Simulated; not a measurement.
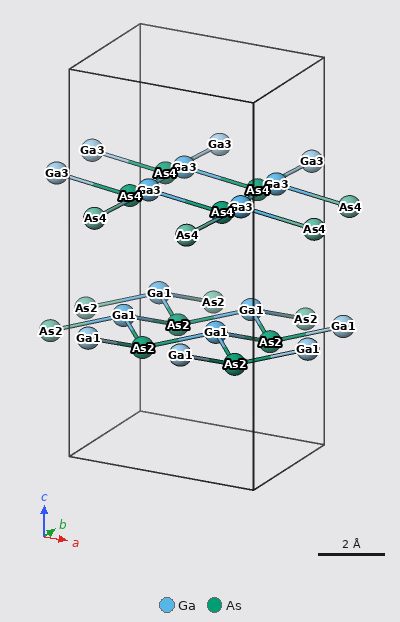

**Figure 1.** The structure (ball-and-stick view of the 2 × 2 repeat of the cell, with the vacuum cut short, seen slightly off an axis; neighbours outside the cell are drawn fainter; atoms are numbered from 1 in the order of the input). An atom can appear more than once, as a periodic image.

**GaAs: single-point calculation**

GaAs (slab, 4 atoms in the cell), computed with DFT PBE+D3(BJ), scalar-relativistic, plane waves, PAW, PAW set soft_1, no spin polarisation.

Figures and captions count atoms from 1; the log counts them from 0 in places.

**What the program printed**
```
Engine: dft, aarch64-unknown-linux-gnu
Pseudopotentials: kind: paw
Pseudopotential: Ga, paw, valence charge 13, recommended cutoff 420 eV (normal), [file]
Pseudopotential: As, paw, valence charge 15, recommended cutoff 420 eV (normal), [file]
Functional definition: PBE
  parameter kappa = 0.804
  parameter beta = 0.06672455060314922
  exchange = pbe_x(kappa = kappa, mu = beta*pi^2/3)
  correlation = pbe_c(beta = beta)
Crystal: 4 atoms, lattice volume = 261.905 Å³
Basis set: ecut = 420 eV, 5151 PW (Γ), exchange–correlation on 54×54×250 points (8 copies of the dense FFT grid, shifted against one another)
Bands: 34, of which v1, the nominal top of the filled ones, is band 28 counted from 1 (27 counted from 0)
Symmetry: 2 space group operations
Space group: Cm (ITA 8), of the structure as read, at distance tolerance 6.4e-5 Å
k-points: 25 of 81 (time reversal used)
Non-local potential: Ga, projectors of the file, l = 0: 2, l = 1: 2, l = 2: 3, l = 3: 1
Non-local potential: As, projectors of the file, l = 0: 2, l = 1: 2, l = 2: 3, l = 3: 1
PAW form: soft (Blöchl's): semilocal exchange-correlation on the pseudo side does not see the compensation charge
PAW one-centre angular grid: Ga, 590 points (default); XC on 64 Gauss nodes
PAW one-centre angular grid: As, 590 points (default); XC on 64 Gauss nodes
Initial density: superposition of atomic densities (neutral atoms: chi_scale 0, normalization atom)
Initial wavefunctions: pseudopotential atomic-orbital guess
Functional: x = pbe(κ = 0.804, μ = 0.2195149727645171), c = pbe(β = 0.06672455060314922)
SCF iter   1: F=—  HF=-17279.426655 eV  |F-HF|=—  |Δ(HF+E_count)|=         —  Δρ=2.33e-2  dr2=2.31e0  ethr=3.10e-3  p=0.000 e·Å  D=3.38e-6 V/Å  ΔV_dip=-0.00 eV  dr2_dipole=2.50e-1  V_vac-E_F(+/−)=5.95/5.95 eV  ⟨swp⟩=6.7  Hψ=3818  notcnv=0
efield: sawtooth ramp at fractional position 0.8558 (placed from the atoms, in the widest stretch of the axis that holds none; the zero of the levels goes with the place), width 0.0400; the density the first Hamiltonian is built on has a dipole p = 0.000 e·Å; the dipole correction subtracts the counter field D = 3.38e-6 V/Å, which shifts the + side's vacuum level by -0.00 eV against the − side's; the planar-averaged density in the ramp window peaks in size at 1.4e-6 e/Å³
preconditioner: auto → Resta (q_TF=auto, 2.110 Å⁻¹)  ε∞=2.0  [insulator: Δε(μ)=1.225 eV  Ē_g=13.659 eV  σ=0.050 eV  W_gap=1.00  n_scr=54 (ndim 8)  ℏωp=13.8 eV  f_vac=0.535  D(μ)=0.00/eV (n_scr^D=0)  ε∞_Penn≈2.0  vacuum switching on, ρ_ref=1.4e-2 e/Å³]
SCF iter   2: F=—  HF=-17278.985126 eV  |F-HF|=—  |Δ(HF+E_count)|=   4.42e-1  Δρ=1.18e-2  dr2=7.05e-1  ethr=3.10e-3  p=0.237 e·Å  D=1.64e-1 V/Å  ΔV_dip=-3.06 eV  dr2_dipole=2.69e-1  V_vac-E_F(+/−)=3.41/6.47 eV  ⟨swp⟩=3.8  Hψ=1649  notcnv=0  defer=40
preconditioner: auto → LDOS  [insulator: Δε(μ)=0.191 eV  Ē_g=13.879 eV  σ=0.050 eV  W_gap=0.59  n_scr=54 (ndim 8)  ℏωp=13.8 eV  f_vac=0.544  D(μ)=0.83/eV (n_scr^D=4)  ε∞_Penn≈2.0  β→1.0]
SCF iter   3: F=—  HF=-17278.861532 eV  |F-HF|=—  |Δ(HF+E_count)|=   1.24e-1  Δρ=3.61e-3  dr2=4.03e-2  ethr=1.26e-3  p=0.137 e·Å  D=9.44e-2 V/Å  ΔV_dip=-1.76 eV  dr2_dipole=6.32e-4  V_vac-E_F(+/−)=3.88/5.65 eV  ⟨swp⟩=3.6  Hψ=1738  notcnv=0  defer=37
SCF iter   4: F=—  HF=-17278.866358 eV  |F-HF|=—  |Δ(HF+E_count)|=   4.83e-3  Δρ=1.75e-3  dr2=3.19e-2  ethr=7.19e-5  p=0.145 e·Å  D=1.00e-1 V/Å  ΔV_dip=-1.87 eV  dr2_dipole=2.36e-3  V_vac-E_F(+/−)=3.60/5.47 eV  ⟨swp⟩=3.4  Hψ=1690  notcnv=0  defer=37
SCF iter   5: F=—  HF=-17278.861408 eV  |F-HF|=—  |Δ(HF+E_count)|=   4.95e-3  Δρ=7.49e-4  dr2=5.35e-3  ethr=5.69e-5  p=0.135 e·Å  D=9.36e-2 V/Å  ΔV_dip=-1.75 eV  dr2_dipole=1.98e-4  V_vac-E_F(+/−)=3.75/5.50 eV  ⟨swp⟩=2.8  Hψ=1115  notcnv=0  defer=37
SCF iter   6: F=—  HF=-17278.860450 eV  |F-HF|=—  |Δ(HF+E_count)|=   9.58e-4  Δρ=2.15e-4  dr2=4.07e-4  ethr=9.55e-6  p=0.135 e·Å  D=9.31e-2 V/Å  ΔV_dip=-1.74 eV  dr2_dipole=7.93e-5  V_vac-E_F(+/−)=3.72/5.45 eV  ⟨swp⟩=2.0  Hψ=918  notcnv=0  defer=37
SCF iter   7: F=—  HF=-17278.860427 eV  |F-HF|=—  |Δ(HF+E_count)|=   2.30e-5  Δρ=8.56e-5  dr2=3.05e-5  ethr=7.26e-7  p=0.133 e·Å  D=9.17e-2 V/Å  ΔV_dip=-1.71 eV  dr2_dipole=7.82e-6  V_vac-E_F(+/−)=3.72/5.43 eV  ⟨swp⟩=2.2  Hψ=1067  notcnv=0  defer=37
SCF iter   8: F=—  HF=-17278.860390 eV  |F-HF|=—  |Δ(HF+E_count)|=   3.76e-5  Δρ=2.05e-5  dr2=1.66e-6  ethr=5.45e-8  p=0.132 e·Å  D=9.13e-2 V/Å  ΔV_dip=-1.71 eV  dr2_dipole=5.76e-7  V_vac-E_F(+/−)=3.72/5.42 eV  ⟨swp⟩=2.0  Hψ=1298  notcnv=0  defer=37
SCF iter   9: F=-17278.860390 eV  HF=-17278.860390 eV  |F-HF|=7.69e-8  |Δ(HF+E_count)|=   6.12e-8  Δρ=5.28e-6  dr2=8.59e-8  ethr=1.79e-10  p=0.132 e·Å  D=9.12e-2 V/Å  ΔV_dip=-1.70 eV  dr2_dipole=2.20e-9  V_vac-E_F(+/−)=3.72/5.42 eV  ⟨swp⟩=16.4  Hψ=7011  notcnv=0
SCF 1 converged in 9 iterations: F = -17278.860390 eV  dr2 = 8.59e-8
  greatest PAW one-centre occupation: 0.999 electrons in one spin orbital (limit 2), on the As atom at site 3 (counted from 0), in its partial waves of l = 2
WARN: The output density's exchange-correlation potential varies sharply where the density is thin. Do not read a vacuum level from v_tot or v_xc, or from such a field of the output density. On a cell that repeats whose density bears no net charge and no dipole along the vacuum's axis use v_es (v_loc + v_h of the components); under efield.dipole_correction with no amplitude use v_es + v_field, which holds any external_charges[].barrier, or the levels of the report's work_function block, which leave it out; under a non-zero efield.amplitude the vacuum is tilted and has no level; on a cell that repeats and bears such a dipole with no correction it is tilted too, and efield.dipole_correction with no amplitude gives each side of its ramp a level where efield: is served; in a cell that repeats whose density bears a net charge (total_charge, or a fill off its count) it is curved and has none; of a slab under crystal.periodic whose density bears no net charge use v_es, which has a level on each side, short of where the two are joined; of another it falls or rises all the way out and has none; of a slab beside external_charges read slab_vacuum_level instead, which it has where they leave it neutral. The grid or the basis barely resolves most such structure, and the values can differ between equally converged runs; as a rule a tighter scf.convergence.dr2_threshold does not remove it. Where the density itself ripples (under the LDA too) a higher basis.ecutwfc lessens it. The files hold the spikes' plane waves up to the density's cutoff. Files: v_tot_of_output_density and the like, and their columns of v_z.tsv (output.write_potential); v_xc_of_output_density and the like, and their columns of v_comp_z.tsv (output.write_potential_components). Measured: with its Gaussian average of σ = 0.25 Å subtracted twice, the exchange-correlation potential is over 0.1 eV at 1 of the grid points where the equally averaged density (valence and model cores) is under 1e-3 e/Å³, and 0.116 eV at the most among them, at an averaged density of 2.4e-8 e/Å³. The input density's (outcome.potential() and, of a run that writes arrays, v_tot and v_xc) is over 0.1 eV, so measured, at 15 points of its own thin density, 0.118 eV at the most. See output.write_potential in the manual, Limitations
SCF converged after 9 iterations
Free energy (F): -17278.860390 eV
Harris-Foulkes:  -17278.860390 eV  (|F-HF|=7.69e-8)
Internal energy: -17278.860390 eV  (E = F + TS)
E sigma→0 (E₀):  -17278.860390 eV
Fermi energy:    -0.238959 eV
Dipole field:    D = 0.091237 V/Å  (p = 0.132054 e·Å, saw-weighted, corrected)
Work function:   Φ+ = 3.7175 eV   Φ− = 5.4214 eV
Levels:          The Fermi level and band energies are counted from a zero that moves with the ramp; work functions are not
--- Per-component energies (eV) ---
  E_band       = -1094.530917
  E_kinetic    = 415.007478
  E_local      = -29679.515033  (includes V_loc(G=0)·N_el)
  E_nonlocal   = -975.758061
  E_hartree    = 15215.709614
  E_xc         = -265.471179
  E_vxc        = -256.366605  (∫ρ·V_xc dr)
  E_paw        = -8004.780964  (= ΣΔE_a)
  E_vpaw       = -1029.427754  (= ΣTr[D̂ρ^β])
  E_aug_tail   = -0.000429  (compensation charges beyond the density's cutoff)
  E_efield     = 0.006024  (sawtooth field / dipole correction)
  E_vefield    = 0.119270  (∫n·V_field dr)
  E_ewald      = 6016.643389
  E_disp       = -0.701229  (pairwise vdW)
  E_smearing   = -0.000000  (= −TS)
  E_closure    = 0.000000  (closes the sum)
  Σ components = -17278.860390   (vs F -17278.860390, Δ=0.00e0)
--- Forces (eV/Å), atoms counted from 1 ---
  atom   1  Ga     0.00899289    -0.00519205     0.12972632
  atom   2  As     0.01531560    -0.00884246     0.01527329
  atom   3  Ga     0.00442463    -0.00255456    -0.03675241
  atom   4  As    -0.02873483     0.01659006    -0.10825413
  max |Σ_I F_I| component: 6.94e-6 eV/Å
--- Band table (eV; the first three rows and the last of 25) ---
  k-point 0: bands = ["-35.8428", "-35.8427", "-35.8099", "-35.8098", "-35.8072", "-34.9019", "-34.9017", "-34.8629", "-34.8629", "-34.8582", "-15.7701", "-15.6703", "-15.6701", "-15.6105", "-15.6094", "-14.8435", "-14.7447", "-14.7446", "-14.6849", "-14.6849", "-12.4649", "-11.5282", "-3.9868", "-2.7809", "-1.4207", "-1.4202", "-0.4891", "-0.4891", "-0.0539", "0.8253", "2.0589", "3.6326", "3.7419", "3.7433"]
  k-point 1: bands = ["-35.8428", "-35.8426", "-35.8099", "-35.8098", "-35.8071", "-34.9020", "-34.9016", "-34.8630", "-34.8629", "-34.8581", "-15.7664", "-15.6740", "-15.6692", "-15.6115", "-15.6070", "-14.8398", "-14.7483", "-14.7435", "-14.6866", "-14.6817", "-12.3489", "-11.4122", "-4.0294", "-3.0127", "-2.3677", "-1.6514", "-1.5145", "-0.7203", "0.9032", "1.8007", "2.2461", "3.5454", "3.7573", "4.2025"]
  k-point 2: bands = ["-35.8429", "-35.8422", "-35.8100", "-35.8099", "-35.8069", "-34.9020", "-34.9012", "-34.8631", "-34.8629", "-34.8579", "-15.7584", "-15.6821", "-15.6673", "-15.6157", "-15.5981", "-14.8319", "-14.7564", "-14.7415", "-14.6908", "-14.6730", "-12.0161", "-11.0791", "-4.8747", "-3.9711", "-2.9262", "-2.1302", "-1.7817", "-1.1998", "1.2851", "2.0940", "2.4192", "3.4736", "4.0045", "4.7647"]
  k-point 24: bands = ["-35.8431", "-35.8416", "-35.8103", "-35.8098", "-35.8064", "-34.9020", "-34.9008", "-34.8633", "-34.8629", "-34.8574", "-15.7510", "-15.6909", "-15.6655", "-15.6242", "-15.5788", "-14.8259", "-14.7642", "-14.7398", "-14.6981", "-14.6543", "-11.1028", "-10.1654", "-7.0924", "-6.1744", "-2.8090", "-2.0340", "-1.8779", "-0.9972", "0.5145", "1.3790", "1.5767", "2.4568", "4.8984", "5.8103"]
```

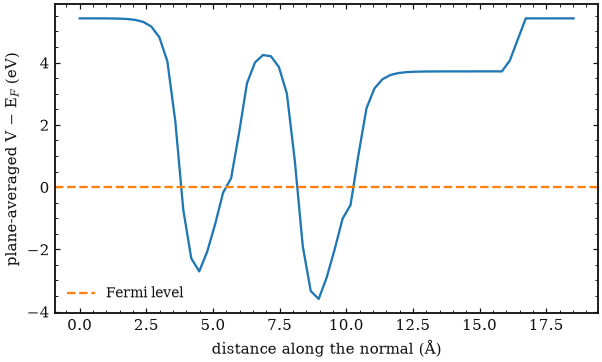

**Figure 2.** Plane average of the electrostatic potential energy of an electron across the cell, from the Fermi level. The vacuum level lies 3.72 eV above the Fermi level on the upper side and 5.42 eV on the lower.

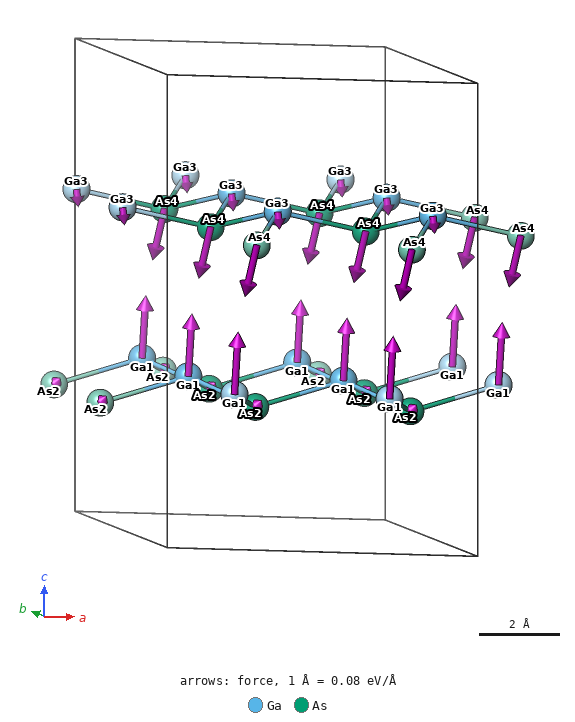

**Figure 3.** Forces on the atoms as pink arrows (ball-and-stick view of the 2 × 2 repeat of the cell, with the vacuum cut short, seen slightly off an axis; neighbours outside the cell are drawn fainter; atoms are numbered from 1 in the order of the input). The largest act on Ga1 (0.13 eV/Å); As4 (0.11 eV/Å). The geometry is not a stationary point of this energy.

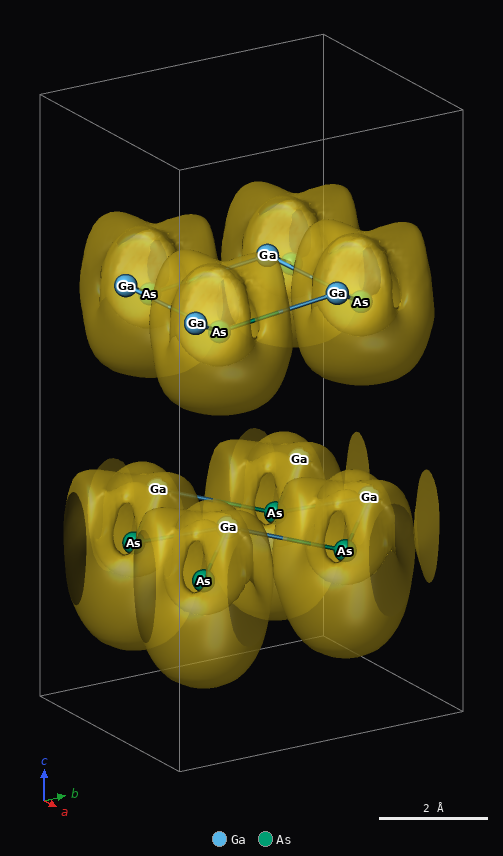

**Figure 4.** Isosurface of the electron localisation function at 0.6 (yellow), seen slightly off an axis. Core shells and regions of very low density are left out. Sticks mark near contacts. Values along the shortest contacts: Ga–As (2.40 Å): the ELF is about 0.70 at the midpoint. Core electrons are frozen (PAW), so the fields are smoothed inside the atomic spheres.

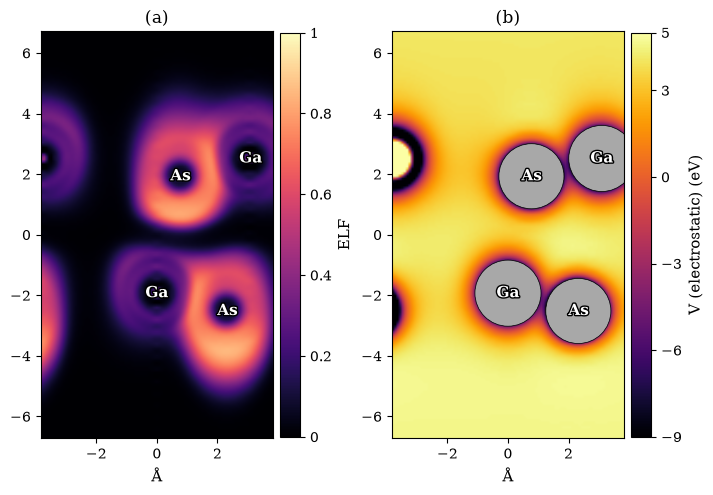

**Figure 5.** (a) electron localisation function; (b) electrostatic potential energy of an electron on the (110) plane of the calculation cell, a cut from vacuum to vacuum. Grey discs, where drawn, cover atomic cores. Ga–As (2.40 Å): the ELF is about 0.70 at the midpoint.

This output came from the following input.

**Input**
```yaml
crystal:
  lattice:
    - [4.0241507464, 0.0, 0.0]
    - [-2.0120753732, 3.4850167751, 0.0]
    - [0.0, 0.0, 18.675206461]
  atoms:
    - { symbol: Ga, position: [0.3333333333, 0.6666666667, 0.2724255414] }
    - { symbol: As, position: [0.6666666667, 0.3333333333, 0.2409611915] }
    - { symbol: Ga, position: [0.7777777778, 0.2222222222, 0.5105810466] }
    - { symbol: As, position: [0.4444444444, 0.5555555556, 0.4791166967] }
basis:
  ecutwfc: 420
kpoints:
  mp_grid: { grid: [9, 9, 1] }
hamiltonian:
  xc: pbe
  pseudopotentials: { kind: paw, paw: { folder: soft_1 } }
  dispersion: d3bj
scf:
  occupations: { method: gaussian, width: 0.05 }
output:
  forces: true
  eigenvalues: true
  write_density: true
  write_potential: true
  elf: true
  volumetric_format: npy
efield:
  axis: 3
  dipole_correction: true
  ramp_width: 0.04
```

Launched with:
```bash
dft run input.yaml --threads 1 --pin off --max-ram 3072MiB --backend cpu --events-out ev --progress --plain --runs-dir out
```

**Summary**

- outcome: converged
- electrons treated: 56
- free energy: −17278.8604 eV
- work function, top face: 3.72 eV
- work function, bottom face: 5.42 eV
- Fermi energy: −0.239 eV
- gap on the k-point mesh: 0.37 eV
- work function (upper face): 3.72 eV
- largest force (length of the vector): 0.130 eV/Å
- hardware: 1 thread of Arm Neoverse V1, 24 GiB of memory available, shared host
- wall time: 29 s
- peak memory: 0.49 GiB

**Notes**

The program warns: the exchange-correlation potential is rough where the density is thin.
